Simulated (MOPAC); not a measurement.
Run report: C2H10AlAsO, property calculation (part 1 of 2)

- system: C2H10AlAsO
- method: PM6-D3H4, closed shell, dispersion D3H4, COSMO solvent water (MOPAC 23.2.5)

The geometry was optimised with PM6-D3H4.

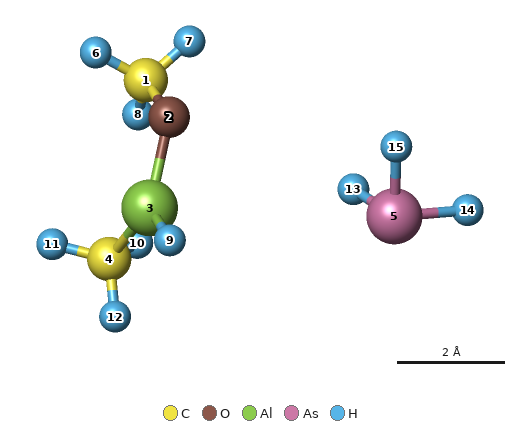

*The structure as given in the input (ball-and-stick view, seen at a tilt; atoms are numbered from 1 in the order of the input). Sticks mark near contacts.*

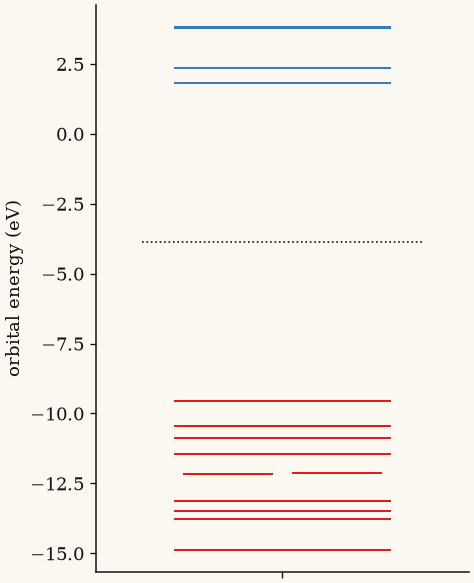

*Orbital energies near the frontier; the dotted line parts filled from empty levels, and levels within 0.02 eV of each other stand side by side.*

Highest filled −9.57 eV, lowest empty 1.81 eV, 11.38 eV apart.

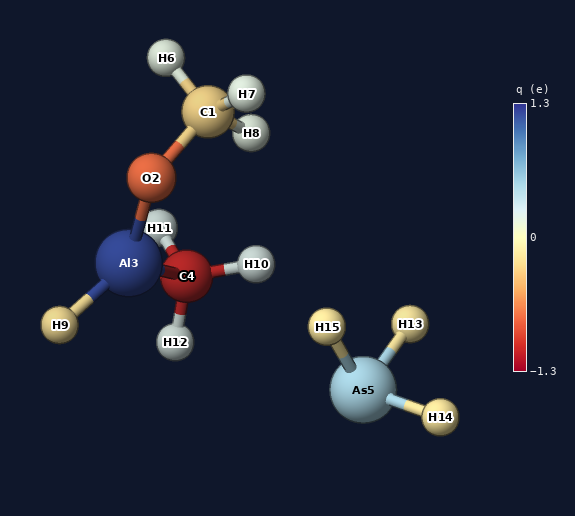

*Mulliken charges, as the colour of each atom (ball-and-stick view, seen at a tilt; atoms are numbered from 1 in the order of the input).*

By element: C −1.07 to −0.28, O −0.76, Al +1.19, As +0.51 and H −0.21 to +0.21 e.

These pictures come from the run below.

## The input (c2h10alaso.mop)
```
PM6-D3H4 DISP LOCALIZE EPS=78.4 1SCF MULLIK SINGLET AUX(PRECISION=9) THREADS=1
C2H10AlAsO, PM6-D3H4

C     -0.338524 1     0.942899 1     2.044186 1
O      0.869051 1     1.017552 1     1.261205 1
Al     1.574948 1    -0.506890 1     0.761608 1
C      0.679979 1    -2.204302 1     1.051516 1
As    -0.997552 1     0.647676 1    -3.271176 1
H     -0.032793 1     1.077240 1     3.106819 1
H     -0.934180 1     1.812754 1     1.681048 1
H     -0.913901 1     0.002915 1     1.910952 1
H      2.950825 1    -0.308990 1     0.058105 1
H     -0.388956 1    -2.093624 1     0.781610 1
H      0.782290 1    -2.452038 1     2.128885 1
H      1.168077 1    -2.975716 1     0.425239 1
H     -2.087274 1     0.269856 1    -2.284047 1
H     -1.922269 1     1.084062 1    -4.393960 1
H     -0.728850 1     2.035490 1    -2.716770 1
```

Launched with:
```bash
mopac c2h10alaso.mop
```

## What the program printed
```
MOPAC v23.2.5
PM6-D3H4 CALCULATION RESULTS

 *  PM6-D3H4   - CORRECT DISPERSION AND HYDROGEN BOND TERMS USING THE D3H4 METHOD
 *  SINGLET    - SPIN STATE DEFINED AS A SINGLET
 *  EPS=78.4   - USE COSMO IMPLICIT SOLVATION MODEL
 *  1SCF       - DO 1 SCF AND THEN STOP
 *  THREADS=1  - MULTI-THREADING NOT USED
 *  AUX        - OUTPUT AUXILIARY INFORMATION
 *  DISP       - PRINT DISPERSION AND HYDROGEN BOND ENERGIES
 *  LOCALIZE   - LOCALIZED ORBITALS TO BE PRINTED
 *  MULLIK     - THE MULLIKEN ANALYSIS TO BE PERFORMED
PM6-D3H4 DISP LOCALIZE EPS=78.4 1SCF MULLIK SINGLET AUX(PRECISION=9) THREADS=1
 C2H10AlAsO, PM6-D3H4

   ATOM   CHEMICAL          X               Y               Z
  NUMBER   SYMBOL      (ANGSTROMS)     (ANGSTROMS)     (ANGSTROMS)

     1       C         -0.33852400  *   0.94289900  *   2.04418600  *
     2       O          0.86905100  *   1.01755200  *   1.26120500  *
     3      Al          1.57494800  *  -0.50689000  *   0.76160800  *
     4       C          0.67997900  *  -2.20430200  *   1.05151600  *
     5      As         -0.99755200  *   0.64767600  *  -3.27117600  *
     6       H         -0.03279300  *   1.07724000  *   3.10681900  *
     7       H         -0.93418000  *   1.81275400  *   1.68104800  *
     8       H         -0.91390100  *   0.00291500  *   1.91095200  *
     9       H          2.95082500  *  -0.30899000  *   0.05810500  *
    10       H         -0.38895600  *  -2.09362400  *   0.78161000  *
    11       H          0.78229000  *  -2.45203800  *   2.12888500  *
    12       H          1.16807700  *  -2.97571600  *   0.42523900  *
    13       H         -2.08727400  *   0.26985600  *  -2.28404700  *
    14       H         -1.92226900  *   1.08406200  *  -4.39396000  *
    15       H         -0.72885000  *   2.03549000  *  -2.71677000  *

          CARTESIAN COORDINATES

    NO.       ATOM           X           Y           Z

     1         C         -0.3385      0.9429      2.0442
     2         O          0.8691      1.0176      1.2612
     3        Al          1.5749     -0.5069      0.7616
     4         C          0.6800     -2.2043      1.0515
     5        As         -0.9976      0.6477     -3.2712
     6         H         -0.0328      1.0772      3.1068
     7         H         -0.9342      1.8128      1.6810
     8         H         -0.9139      0.0029      1.9110
     9         H          2.9508     -0.3090      0.0581
    10         H         -0.3890     -2.0936      0.7816
    11         H          0.7823     -2.4520      2.1289
    12         H          1.1681     -2.9757      0.4252
    13         H         -2.0873      0.2699     -2.2840
    14         H         -1.9223      1.0841     -4.3940
    15         H         -0.7289      2.0355     -2.7168

           Empirical Formula: C2 H10 O Al As  =    15 atoms

      MOLECULAR POINT GROUP   :   C1

 SINGLET STATE CALCULATION

      RHF CALCULATION, NO. OF DOUBLY OCCUPIED LEVELS = 16

 -------------------------------------------------------------------------------
 PM6-D3H4 DISP LOCALIZE EPS=78.4 1SCF MULLIK SINGLET AUX(PRECISION=9) THREADS=1
 C2H10AlAsO, PM6-D3H4

     1SCF WAS SPECIFIED, SO BFGS WAS NOT USED
     SCF FIELD WAS ACHIEVED

                              PM6-D3H4 CALCULATION

          FINAL HEAT OF FORMATION =        -34.33460 KCAL/MOL =    -143.65597 KJ/MOL

          TOTAL ENERGY            =     -19588.37485 KCAL/MOL = ELECTRONIC ENERGY + CORE-CORE REPULSION + SOLVATION ENERGY
          ENERGY OF ATOMS         =      19545.43070 KCAL/MOL
                              SUM =        -42.94415 KCAL/MOL
          DISPERSION ENERGY       =         -1.14094 KCAL/MOL
          H - H CORRECTION ENERGY =          9.75049 KCAL/MOL
                              SUM =        -34.33460 KCAL/MOL = FINAL HEAT OF FORMATION

          VAN DER WAALS AREA      =        177.57 SQUARE ANGSTROMS

          TOTAL ENERGY            =       -849.43233 EV
          ELECTRONIC ENERGY       =       -818.85901 EV
          CORE-CORE REPULSION     =        -30.57332 EV

          DIELECTRIC ENERGY       =         -0.30953 EV
          COSMO AREA              =        177.57 SQUARE ANGSTROMS
          COSMO VOLUME            =        173.75 CUBIC ANGSTROMS

          IONIZATION POTENTIAL    =          9.571689 EV
          HOMO LUMO ENERGIES (EV) =         -9.572  1.813
          NO. OF FILLED LEVELS    =         16
          MOLECULAR WEIGHT        =        152.0035         POINT GROUP:  C1

          MOLECULAR DIMENSIONS (Angstroms)

            Atom       Atom       Distance
            H    14    H    11     7.89722
            H     7    H    12     5.05853
            H    13    H     9     3.92782

          SCF CALCULATIONS        =          2

          WALL-CLOCK TIME         =      0.031 SECONDS
          COMPUTATION TIME        =      0.027 SECONDS

   ATOM   CHEMICAL          X               Y               Z
  NUMBER   SYMBOL      (ANGSTROMS)     (ANGSTROMS)     (ANGSTROMS)

     1       C         -0.33852400  *   0.94289900  *   2.04418600  *
     2       O          0.86905100  *   1.01755200  *   1.26120500  *
     3      Al          1.57494800  *  -0.50689000  *   0.76160800  *
     4       C          0.67997900  *  -2.20430200  *   1.05151600  *
     5      As         -0.99755200  *   0.64767600  *  -3.27117600  *
     6       H         -0.03279300  *   1.07724000  *   3.10681900  *
     7       H         -0.93418000  *   1.81275400  *   1.68104800  *
     8       H         -0.91390100  *   0.00291500  *   1.91095200  *
     9       H          2.95082500  *  -0.30899000  *   0.05810500  *
    10       H         -0.38895600  *  -2.09362400  *   0.78161000  *
    11       H          0.78229000  *  -2.45203800  *   2.12888500  *
    12       H          1.16807700  *  -2.97571600  *   0.42523900  *
    13       H         -2.08727400  *   0.26985600  *  -2.28404700  *
    14       H         -1.92226900  *   1.08406200  *  -4.39396000  *
    15       H         -0.72885000  *   2.03549000  *  -2.71677000  *

                             CARTESIAN COORDINATES

   1    C       -0.338524000     0.942899000     2.044186000
   2    O        0.869051000     1.017552000     1.261205000
   3   Al        1.574948000    -0.506890000     0.761608000
   4    C        0.679979000    -2.204302000     1.051516000
   5   As       -0.997552000     0.647676000    -3.271176000
   6    H       -0.032793000     1.077240000     3.106819000
   7    H       -0.934180000     1.812754000     1.681048000
   8    H       -0.913901000     0.002915000     1.910952000
   9    H        2.950825000    -0.308990000     0.058105000
  10    H       -0.388956000    -2.093624000     0.781610000
  11    H        0.782290000    -2.452038000     2.128885000
  12    H        1.168077000    -2.975716000     0.425239000
  13    H       -2.087274000     0.269856000    -2.284047000
  14    H       -1.922269000     1.084062000    -4.393960000
  15    H       -0.728850000     2.035490000    -2.716770000

           Empirical Formula: C2 H10 O Al As  =    15 atoms

      MOLECULAR POINT GROUP   :   C1

                  EIGENVALUES
 -28.34821 -23.93070 -23.36218 -17.30057 -16.84121 -15.10783 -14.87571 -13.77899
 -13.49965 -13.14592 -12.14853 -12.14718 -11.43944 -10.86506 -10.45636  -9.57169
   1.81340   2.36885   3.77760   3.81170   3.98137   3.99291   5.23921   5.71566
   5.79679   5.95664   6.23584   6.32801   6.44570   7.24952  55.27645  55.29069
  55.38317  55.45101  55.47450  99.50899  99.63976 100.23497 101.80704 101.86395

              NET ATOMIC CHARGES AND DIPOLE CONTRIBUTIONS

  ATOM NO.   TYPE          CHARGE      No. of ELECS.   s-Pop       p-Pop       d-Pop
    1          C          -0.145821        4.1458     1.09859     3.04723
    2          O          -0.626967        6.6270     1.85094     4.77603
    3         Al           0.690116        2.3099     0.94478     1.30934     0.05576
    4          C          -0.742878        4.7429     1.11446     3.62842
    5         As           0.103860        4.8961     1.71622     3.17085     0.00908
    6          H           0.133388        0.8666     0.86661
    7          H           0.138785        0.8612     0.86122
    8          H           0.134562        0.8654     0.86544
    9          H          -0.106007        1.1060     1.10601
   10          H           0.174940        0.8251     0.82506
   11          H           0.179079        0.8209     0.82092
   12          H           0.170734        0.8293     0.82927
   13          H          -0.033628        1.0336     1.03363
   14          H          -0.034919        1.0349     1.03492
   15          H          -0.035243        1.0352     1.03524
 DIPOLE           X         Y         Z       TOTAL
 POINT-CHG.    -0.733    -2.037     0.630     2.255
 HYBRID        -1.179     0.612     0.353     1.375
 SUM           -1.913    -1.426     0.983     2.580

          ATOMIC ORBITAL ELECTRON POPULATIONS

     Atom    s        px        py        pz      x^2-y^2     xz        z^2       yz        xy
    1  C   1.09859   0.88257   1.14016   1.02450
    2  O   1.85094   1.48405   1.57229   1.71969
    3 Al   0.94478   0.55089   0.52405   0.23440   0.01619   0.00702   0.00643   0.01039   0.01572
    4  C   1.11446   1.19879   1.25166   1.17798
    5 As   1.71622   1.12640   1.07296   0.97148   0.00254   0.00388   0.00041   0.00157   0.00067
    6  H   0.86661
    7  H   0.86122
    8  H   0.86544
    9  H   1.10601
   10  H   0.82506
   11  H   0.82092
   12  H   0.82927
   13  H   1.03363
   14  H   1.03492
   15  H   1.03524

          NUMBER OF ITERATIONS =  10
          LOCALIZATION VALUE =   9.591534563

  NUMBER OF CENTERS  LMO ENERGY     COMPOSITION OF ORBITALS
                                    (AS PERCENT OF THE LMO)
```
